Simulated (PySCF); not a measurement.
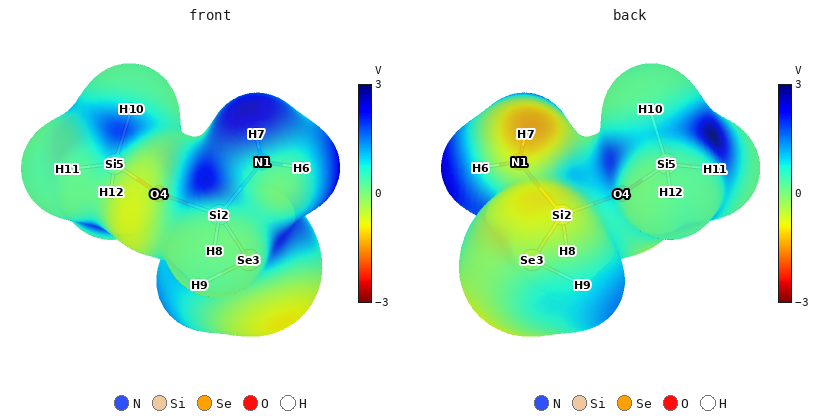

Figure. H7NOSeSi2. The electrostatic potential painted on the density surface at 0.004 e/bohr³, seen from the front and from behind; the colour scale runs from red (negative) to blue (positive).

Geometry: GFN2-xTB.

Theory: B3LYP/def2-SVPD, SCF density, gas phase in PySCF 2.14.0.

```yaml
atoms:
  - { symbol: N, position_ang: [0.1422, -1.4926, 1.4398] }
  - { symbol: Si, position_ang: [0.8907, -0.1799, 0.6358] }
  - { symbol: Se, position_ang: [0.3935, 1.6111, 1.9618] }
  - { symbol: O, position_ang: [0.2624, -0.0134, -0.8390] }
  - { symbol: Si, position_ang: [-0.9966, 0.3479, -1.8034] }
  - { symbol: H, position_ang: [0.2058, -1.5587, 2.4423] }
  - { symbol: H, position_ang: [0.1614, -2.4051, 1.0165] }
  - { symbol: H, position_ang: [2.3227, -0.2243, 0.3687] }
  - { symbol: H, position_ang: [0.5097, 2.5912, 0.9256] }
  - { symbol: H, position_ang: [-2.0529, -0.6298, -1.5573] }
  - { symbol: H, position_ang: [-0.4048, 0.2456, -3.1333] }
  - { symbol: H, position_ang: [-1.4330, 1.7070, -1.4835] }
```

Q: Where is the surface potential most negative and most positive?

A: The most negative region (about −1.2 V, or −28 kcal/mol for a unit charge) lies over N1, the most positive (about +2.6 V, or +60 kcal/mol for a unit charge) over Si5. N1 is a likely acceptor of a hydrogen bond.

Q: What dipole moment does the calculation give?

A: Its dipole moment is 1.59 D.

Run time: the TDDFT B3LYP/def2-SVPD run behind this (12 atoms in its input) took 60 s on one thread of Arm Neoverse N1, with a peak memory of 0.75 GiB. The host was shared with other jobs.
